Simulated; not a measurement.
Single-point calculation of Rb₂BrF

The run: single-point calculation of Rb₂BrF (R-3m, 4 atoms in the cell). Method and program: DFT, r2SCAN, plane waves, PAW, no spin polarisation.

The structure was built on a prototype by a generator; it need not be a known phase. The geometry comes from this level: r2SCAN. It belongs to a series of runs on one base structure; here: basis.ecutwfc = 250.

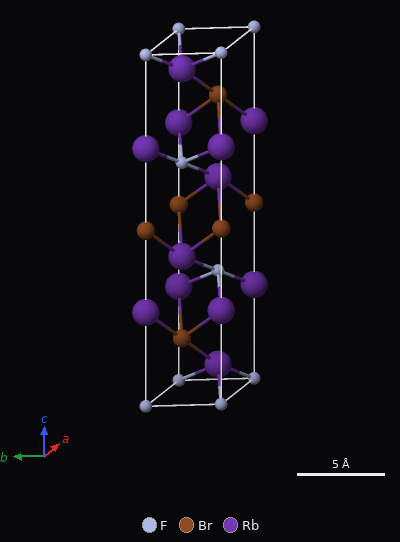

The structure (ball-and-stick view of the cell 3 times as large as that of the calculation, set on its symmetry axes, seen at an oblique angle). An atom can appear more than once, as a periodic image. Near neighbours in the periodic cell (some may lie outside the picture): F has 6 Rb at 2.92 Å; Br has 6 Rb at 3.36 Å; Rb has 3 Br at 3.36 Å and 3 F at 2.92 Å.

The input
```yaml
crystal:
  lattice:
    - [2.1914543101, 1.2652367358, 7.3537156569]
    - [-2.1914543101, 1.2652367358, 7.3537156569]
    - [0.0, -2.5304734717, 7.3537156569]
  atoms:
    - { symbol: F, position: [1.0, 0.0, 0.0] }
    - { symbol: Br, position: [0.5, 0.5, 0.5] }
    - { symbol: Rb, position: [0.2670661846, 0.2670661846, 0.2670661846] }
    - { symbol: Rb, position: [0.7329338154, 0.7329338154, 0.7329338154] }
kpoints:
  mp_grid: { grid: [6, 6, 6] }
hamiltonian:
  xc: r2scan
scf:
  occupations: { method: fixed }
  n_extra_bands: 5
output:
  forces: true
  stress: true
  eigenvalues: true
basis:
  ecutwfc: 250
```

Machine: 4 threads of Arm Neoverse N1, 98 GiB of memory available, shared host.

Launch command:
```bash
dft run input.yaml --threads 4 --pin off --max-ram 3686MiB --backend cpu --events-out ev --progress --plain --runs-dir out
```

What the program printed
```
Warning: basis.ecutwfc = 250 eV is below the records' recommended 500 eV, and the density's cutoff is lower with it unless basis.ecutrho_ratio is high enough to keep the records' density cutoff: compare with a run at a higher cutoff
basis.fft_grid_basis auto: the FFT boxes are laid along the combinations [[1, 0, -1], [0, 1, -1], [0, 0, 1]] of the cell's own vectors, 4.383, 4.383 and 7.777 Å long. The dense box has 24×24×45 points. Along the cell's own vectors, as sized, it would have 45×45×45, 3.52 times as many. Of the 12 symmetry operations that the crystal satisfies within crystal.symmetry.tolerance (time reversal apart; of a slab, those that keep its plane) the dense box along the cell's own vectors carries 12, and the one as laid loses 8 of those. basis.fft_grid_basis: typed keeps the cell's own vectors: state it where this run's energies or levels are differenced outside the engine with another run's, or held beside a run that keeps those vectors.
scf.n_extra_bands = 5 over 16 filled bands (N_el = 32.0): the run solves 21 bands
Engine: dft, aarch64-unknown-linux-gnu
Pseudopotentials: kind: paw
Pseudopotential: F, paw, valence charge 7, recommended cutoff 500 eV (meta_gga), F.paw
Pseudopotential: Br, paw, valence charge 7, recommended cutoff 500 eV (meta_gga), Br.paw
Pseudopotential: Rb, paw, valence charge 9, recommended cutoff 500 eV (meta_gga), Rb.paw
Functional definition: r2SCAN
  parameter k0 = 0.174
  parameter k1 = 0.065
  parameter a1 = 4.9479
  exchange = r2scan_x(k0 = k0, k1 = k1, a1 = a1)
  correlation = r2scan_c
Crystal: 4 atoms, lattice volume = 122.338 Å³
Basis set: ecut = 250 eV, 1093 PW (Γ), FFT grids on a1−a3, a2−a3, a3, exchange–correlation on 96×96×180 points (64 copies of the dense FFT grid, shifted against one another)
Bands: 21, of which v1, the nominal top of the filled ones, is band 16 counted from 1 (15 counted from 0)
Symmetry: 12 space group operations
Space group: R-3m (ITA 166), of the structure as read, at distance tolerance 5.0e-5 Å
k-points: 32 of 216
Non-local potential: F, projectors of the file, l = 0: 2, l = 1: 2, l = 2: 1
Non-local potential: Br, projectors of the file, l = 0: 2, l = 1: 2, l = 2: 2
Non-local potential: Rb, projectors of the file, l = 0: 3, l = 1: 2, l = 2: 2
PAW form: soft (Blöchl's): semilocal exchange-correlation on the pseudo side does not see the compensation charge
PAW frozen core: F, regenerated for the run's functional (the file was generated under x = pbe(κ = 0.804, μ = 0.2195149727645171), c = pbe(β = 0.06672455060314922))
PAW frozen core: Br, regenerated for the run's functional (the file was generated under x = pbe(κ = 0.804, μ = 0.2195149727645171), c = pbe(β = 0.06672455060314922))
PAW frozen core: Rb, regenerated for the run's functional (the file was generated under x = pbe(κ = 0.804, μ = 0.2195149727645171), c = pbe(β = 0.06672455060314922))
PAW one-centre angular grid: F, 302 points (default); XC on 160 Gauss nodes
PAW one-centre angular grid: Br, 302 points (default); XC on 160 Gauss nodes
PAW one-centre angular grid: Rb, 302 points (default); XC on 160 Gauss nodes
Initial density: superposition of atomic densities (neutral atoms: chi_scale 0, normalization atom), corrected by the library's trained network
Initial wavefunctions: pseudopotential atomic-orbital guess
Functional: x = r2scan, c = r2scan; τ floored in thin density (d = 2e-4 eV/Å³)
SCF iter   1: F=—  HF=-10162.188665 eV  |F-HF|=—  |Δ(HF+E_count)|=         —  Δρ=3.21e-2  dr2=3.22e-1  dr2_τ=6.80e-2  ethr=1.77e-3  ⟨swp⟩=5.0  Hψ=2865  notcnv=0  defer=81
preconditioner: auto → Resta (q_TF=auto, 2.182 Å⁻¹)  ε∞=2.6  [insulator: Δε(μ)=4.888 eV  Ē_g=13.403 eV  n_scr=22 (ndim 8)  ℏωp=17.1 eV  f_vac=0.073  ε∞_Penn≈2.6]
SCF iter   2: F=—  HF=-10162.225438 eV  |F-HF|=—  |Δ(HF+E_count)|=   3.68e-2  Δρ=1.03e-2  dr2=5.97e-2  dr2_τ=2.27e-2  ethr=1.01e-3  ⟨swp⟩=2.0  Hψ=1462  notcnv=0  defer=74
SCF iter   3: F=—  HF=-10162.225605 eV  |F-HF|=—  |Δ(HF+E_count)|=   1.67e-4  Δρ=5.74e-3  dr2=1.03e-2  dr2_τ=5.77e-3  ethr=1.87e-4  ⟨swp⟩=2.0  Hψ=894  notcnv=0  defer=94
SCF iter   4: F=—  HF=-10162.227161 eV  |F-HF|=—  |Δ(HF+E_count)|=   1.56e-3  Δρ=1.67e-3  dr2=7.50e-4  dr2_τ=4.34e-4  ethr=3.21e-5  ⟨swp⟩=2.0  Hψ=1180  notcnv=0  defer=96
SCF iter   5: F=—  HF=-10162.227346 eV  |F-HF|=—  |Δ(HF+E_count)|=   1.85e-4  Δρ=2.54e-4  dr2=1.94e-5  dr2_τ=1.04e-5  ethr=2.34e-6  ⟨swp⟩=2.0  Hψ=1117  notcnv=0  defer=93
SCF iter   6: F=—  HF=-10162.227354 eV  |F-HF|=—  |Δ(HF+E_count)|=   8.33e-6  Δρ=2.21e-5  dr2=4.52e-7  dr2_τ=9.25e-8  ethr=6.07e-8  ⟨swp⟩=2.0  Hψ=992  notcnv=0  defer=32
SCF iter   7: F=-10162.227354 eV  HF=-10162.227354 eV  |F-HF|=5.95e-9  |Δ(HF+E_count)|=   6.06e-8  Δρ=2.71e-6  dr2=1.19e-8  dr2_τ=1.42e-9  ethr=3.13e-10  ⟨swp⟩=11.6  Hψ=4142  notcnv=0
SCF 1 converged in 7 iterations: F = -10162.227354 eV  dr2 = 1.19e-8
  greatest PAW one-centre occupation: 0.972 electrons in one spin orbital (limit 2), on the Rb atom at site 3 (counted from 0), in its partial waves of l = 0
SCF converged after 7 iterations
Free energy (F): -10162.227354 eV
Harris-Foulkes:  -10162.227354 eV  (|F-HF|=5.95e-9)
Internal energy: -10162.227354 eV  (E = F + TS)
E sigma→0 (E₀):  -10162.227354 eV
Fermi energy:    1.973536 eV
--- Per-component energies (eV) ---
  E_band       = -229.919985
  E_kinetic    = 742.932461
  E_local      = -2027.325377  (includes V_loc(G=0)·N_el)
  E_nonlocal   = 475.709435
  E_hartree    = 619.519389
  E_xc         = -585.390291
  E_vxc        = -541.807987  (∫ρ·V_xc dr)
  E_paw        = -7738.834776  (= ΣΔE_a)
  E_vpaw       = -150.353335  (= ΣTr[D̂ρ^β])
  E_aug_tail   = 0.009053  (compensation charges beyond the density's cutoff)
  E_vtau       = 31.876009  (kinetic-family band-sum trace: ∫τ·v_τ [+ j·A + Jᵃ·Aᵃ] dr)
  E_ewald      = -1648.363808
  E_core_change = -0.483440  (= ΣΔE_core)
  E_smearing   = -0.000000  (= −TS)
  E_closure    = -0.000000  (closes the sum)
  Σ components = -10162.227354   (vs F -10162.227354, Δ=0.00e0)
--- Forces (eV/Å), atoms counted from 1 ---
  atom   1  F      0.00000000     0.00000000     0.00000000
  atom   2  Br     0.00000000     0.00000000     0.00000000
  atom   3  Rb     0.00000000    -0.00000000     0.02987331
  atom   4  Rb     0.00000000     0.00000000    -0.02987331
  max |Σ_I F_I| component: 1.26e-29 eV/Å
--- Stress (GPa, compression-positive) ---
       -0.254244       0.000000      -0.000000
        0.000000      -0.254244      -0.000000
       -0.000000      -0.000000      -0.193966
  P = ⅓ Tr σ = -0.2342 GPa (-2.342 kbar)
--- Band table (eV; the first three rows and the last of 32) ---
  k-point 0: bands = ["-23.5789", "-23.4961", "-19.6731", "-10.8402", "-7.1601", "-7.0143", "-7.0143", "-6.9386", "-6.9386", "-6.9344", "0.1422", "0.1812", "0.1812", "1.2856", "1.9735", "1.9735", "6.6913", "9.2377", "9.4213", "10.2756", "10.2756"]
  k-point 1: bands = ["-23.5665", "-23.4953", "-19.6818", "-10.8125", "-7.2236", "-7.1318", "-7.0524", "-6.9400", "-6.9270", "-6.9085", "0.1462", "0.2168", "0.2216", "1.2729", "1.6637", "1.9137", "7.2767", "9.3194", "9.5625", "10.0885", "10.7381"]
  k-point 2: bands = ["-23.5378", "-23.4958", "-19.6910", "-10.7454", "-7.3359", "-7.2465", "-7.1159", "-6.9548", "-6.9462", "-6.9446", "0.1993", "0.2555", "0.3448", "1.2079", "1.3172", "1.8015", "8.3149", "9.0742", "9.2770", "10.5447", "11.3006"]
  k-point 31: bands = ["-23.5760", "-23.4999", "-19.6768", "-10.8411", "-7.2860", "-7.0154", "-7.0154", "-6.9378", "-6.9378", "-6.7990", "0.1804", "0.1870", "0.1870", "1.0528", "1.9575", "1.9575", "8.0490", "8.0920", "8.8500", "10.9017", "10.9017"]
```

Results in brief

```tsv
quantity	value
outcome	converged
space group (tolerance 0.01 Å)	R-3m (166)
electrons treated	32
free energy	−10162.2274 eV
Fermi energy	1.974 eV
gap on the k-point mesh	4.72 eV
pressure	−0.23 GPa
largest force (length of the vector)	0.030 eV/Å
wall time	2.6 s (CPU time 8.8 s)
peak memory	0.43 GiB
```

Remarks

Settings chosen away from the usual ones: basis.ecutwfc = 250. Warnings of the run: the cutoff is below the recommended one.
